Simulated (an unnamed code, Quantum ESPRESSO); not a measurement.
# 2H-WS2, 1 layer against a metal electrode: the electrode's level over the Fermi level at a withheld member of a series

Method. Quantum ESPRESSO 7.5, PBE, GBRV ultrasoft. The slab is relaxed neutral under PBE-D3(BJ), then held. ESM with bc3: vacuum below and a metal electrode about 6 Å above the top atoms. Fermi-Dirac smearing of 0.004 Ry and a dense mesh. Charges are set per cell from the starting area. The series steps the charge of the slab (positive: electrons removed).

```tsv
charge of the slab	electrode's level over the Fermi level (eV)
1 ×10¹³ e/cm²	6.582
2 ×10¹³ e/cm²	7.573
3 ×10¹³ e/cm²	8.549
4.5 ×10¹³ e/cm²	10.006
6 ×10¹³ e/cm²	11.459
7 ×10¹³ e/cm²	12.425
```

To predict: What is the electrode's level over the Fermi level at 8 ×10¹³ e/cm²?

By hand: The rows at 6 ×10¹³ e/cm² and 7 ×10¹³ e/cm² give a slope of (12.425 − (11.459))/(7 − (6)) = 0.966, so a straight line gives 13.391 eV. A parabola through these and the row at 4.5 ×10¹³ e/cm² gives 13.389 eV.

**The withheld run.** 13.394 eV. The line misses by −0.003 and the parabola by −0.005 eV. Both misses are under 5 % of the step from the nearer row.

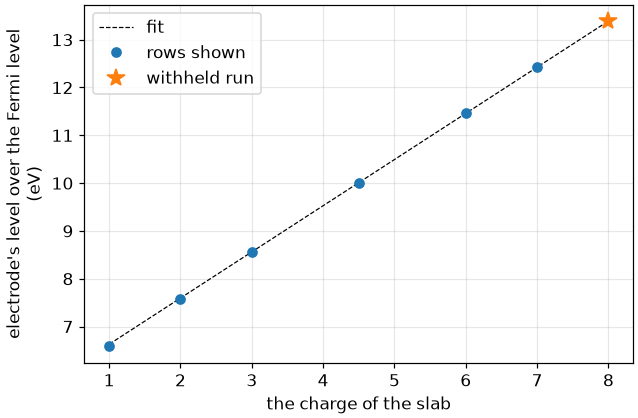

The rows shown, the fit and the withheld run.

**Limits.** Vacuum fills the gap; ions don't answer the charge; added electrons can spill towards the electrode at the most negative charges. Charges count on the starting cell, which the relaxation changed by some per cent. Members without a usable value, or on the other side of zero field or charge, are not listed.

Wall times in the study that this comes from, which may hold more runs than are used here (Quantum ESPRESSO's pw.x, SCF, PBE, WS2, 3 atoms, k-mesh 24×24×1, cutoff 40 Ry): 10 runs, 74 s to 2.3 min each, on 4 MPI ranks of Intel Xeon at 2.70GHz, shared host.

[Logs are printed without paths, hosts, clocks, repeated set-up lines and the standing remarks that a program may print on its own settings, such as how far it seeks lower states.]
